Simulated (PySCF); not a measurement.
## NMR shielding calculation, with input and output: CF3O (charge −1)

System: CF3O (trifluoromethoxide anion), charge −1.
Method: GIAO PBE0/pcSseg-1 NMR shielding, non-relativistic, IEF-PCM cyclohexane (PySCF 2.14.0).

The geometry comes from this level: PBE0-D3(BJ)/def2-SVP. It belongs to a series of runs on one base structure; here: solvent cyclohexane. Figures and captions count atoms from 1; the log counts them from 0 in places.

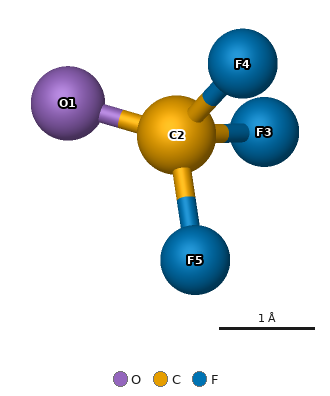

**Figure 1.** The structure as given in the input (ball-and-stick view, seen at a tilt; atoms are numbered from 1 in the order of the input).

### The input
```
{"job": {"kind": "nmr", "xc": "PBE0", "basis": "pcSseg-1", "solvent": "cyclohexane", "pop": true}, "charge": -1, "multiplicity": 1}
O     -0.256377    -0.656127    -1.173367
C     -0.021491    -0.075961    -0.131416
F      0.054196     1.337090    -0.183269
F     -0.943721    -0.256365     0.928252
F      1.197226    -0.386592     0.517072
```

The first line tells a small driver script what to run in PySCF; the rest is the geometry in Å.

Launched with:
```bash
OMP_NUM_THREADS=1 python <driver script> task.json out
```

### What the program printed
```
coarse grid: 5432 points
cycle   1  E = -412.2818062729  dE =  6.014e-01  |g| = 1.160e+00  |ddm| = 1.885e+00
cycle   2  E = -411.9633008744  dE =  3.185e-01  |g| = 1.826e+00  |ddm| = 1.417e+00
cycle   3  E = -412.4944919362  dE = -5.312e-01  |g| = 2.011e-01  |ddm| = 9.341e-01
cycle   4  E = -412.5002189433  dE = -5.727e-03  |g| = 6.167e-02  |ddm| = 1.298e-01
cycle   5  E = -412.5007419389  dE = -5.230e-04  |g| = 1.627e-02  |ddm| = 3.460e-02
cycle   6  E = -412.5007918012  dE = -4.986e-05  |g| = 2.003e-03  |ddm| = 1.059e-02
cycle   7  E = -412.5007924862  dE = -6.850e-07  |g| = 1.681e-04  |ddm| = 1.016e-03
final grid: 57232 points
cycle   8  E = -412.5606168127  dE = -2.885e-05  |g| = 8.001e-03  |ddm| = 1.191e-02
cycle   9  E = -412.5606051653  dE =  1.165e-05  |g| = 1.172e-02  |ddm| = 8.783e-03
cycle  10  E = -412.5606271369  dE = -2.197e-05  |g| = 7.947e-04  |ddm| = 5.485e-03
cycle  11  E = -412.5606272152  dE = -7.826e-08  |g| = 3.907e-04  |ddm| = 5.679e-04
cycle  12  E = -412.5606272381  dE = -2.293e-08  |g| = 1.906e-05  |ddm| = 1.980e-04
cycle  13  E = -412.5606272381  dE = -5.912e-11  |g| = 3.779e-06  |ddm| = 1.351e-05
```

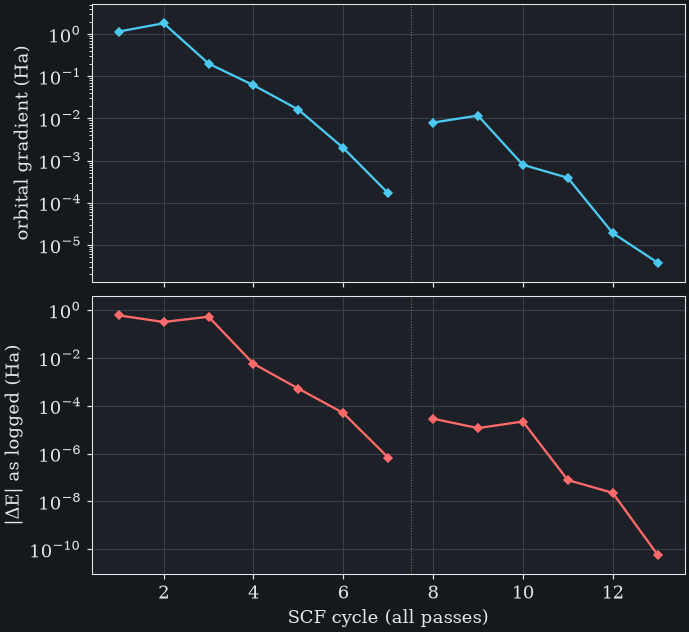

**Figure 2.** Convergence of the self-consistent field: orbital gradient and size of the energy change against the SCF cycle. The dotted line marks the change from a coarse to the final integration grid. The first 7 cycles use a coarse grid, the final grid takes over at cycle 8, and the field converges after 13 cycles in all.

```
converged SCF energy = -412.5606272381

GIAO shielding tensors (ppm)
atom      isotropic    diamagn.    paramagn.     s11        s22        s33       span
  0 O      175.730     401.962    -226.231    170.022    178.330    178.840      8.818
  1 C       57.754     235.313    -177.558     14.782     14.968    143.513    128.732
  2 F      222.327     477.945    -255.618    112.568    162.207    392.206    279.637
  3 F      222.240     477.961    -255.721    112.468    161.963    392.290    279.823
  4 F      222.484     477.898    -255.414    112.937    162.615    391.901    278.964
```

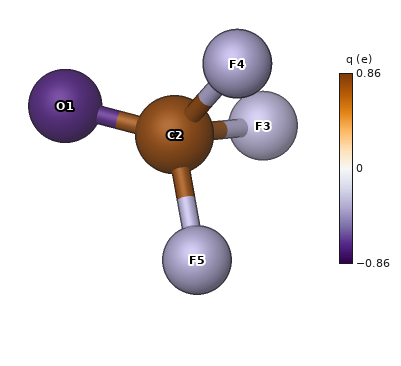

**Figure 3.** ESP-fitted charges, as the colour of each atom (ball-and-stick view, seen at a tilt; atoms are numbered from 1 in the order of the input). By element: O −0.73, C +0.82 and F −0.36 e.

### Summary

| quantity | value |
| --- | --- |
| outcome | converged |
| total energy | −412.560627 hartree |
| HOMO | −4.99 eV |
| LUMO | 8.26 eV |
| isotropic shielding, O | 175.7 ppm |
| isotropic shielding, C | 57.8 ppm |
| isotropic shielding, F | 222.2 to 222.5 ppm |
| hardware | 1 CPU thread, shared host |
| wall time | 5.4 s |
| peak memory | 0.5 GiB |

Hardware used: one thread of Intel Xeon Platinum 8259CL. The machine was shared with other jobs.
